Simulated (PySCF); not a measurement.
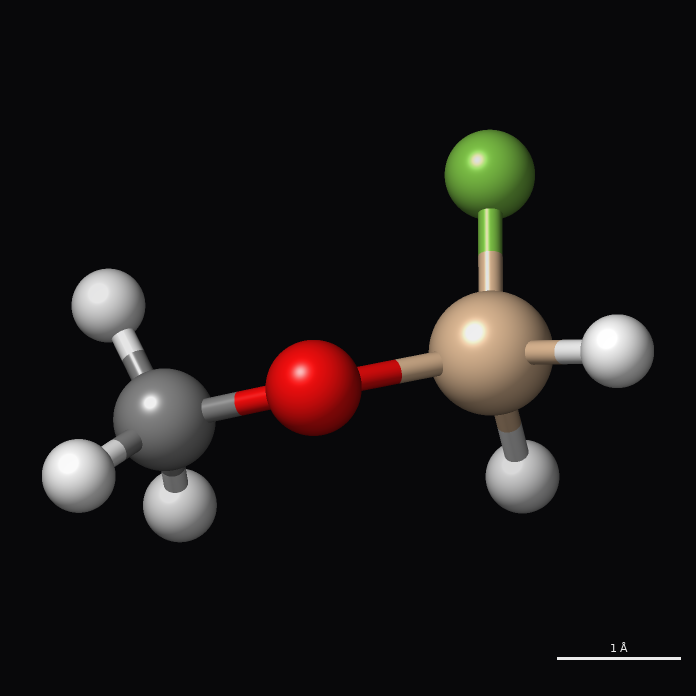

Rendered structure (ball-and-stick style). Colours: carbon grey, oxygen red, silicon light orange, fluorine green, hydrogen white.

The geometry was computed by an optimisation with PBE0-D3(BJ)/def2-SVP. No frequency run is at hand to confirm it as a minimum.

### Give the formula.

CH₅FOSi, 9 atoms: 1 carbon, 5 hydrogen, 1 fluorine, 1 oxygen and 1 silicon.

### Does it have rings?

It has no ring.

### Name some functional groups or characteristic bonds that it holds.

Among them: Si–H bond, Si–O bond.

### How many atoms are distinct by symmetry?

9: 1 C, 1 O, 1 Si, 1 F, 1 H, 1 H, 1 H, 1 H, 1 H.

### Count the bonded pairs by element.

3 C–H, 2 Si–H, 1 C–O, 1 O–Si, 1 F–Si.

Run time: the PBE0-D3(BJ)/def2-SVP geometry optimisation behind this (9 atoms in its input) took 20 s of wall time on one thread of Arm Neoverse V2, with a peak memory of 0.35 GiB. The host was shared, so the time is rough.
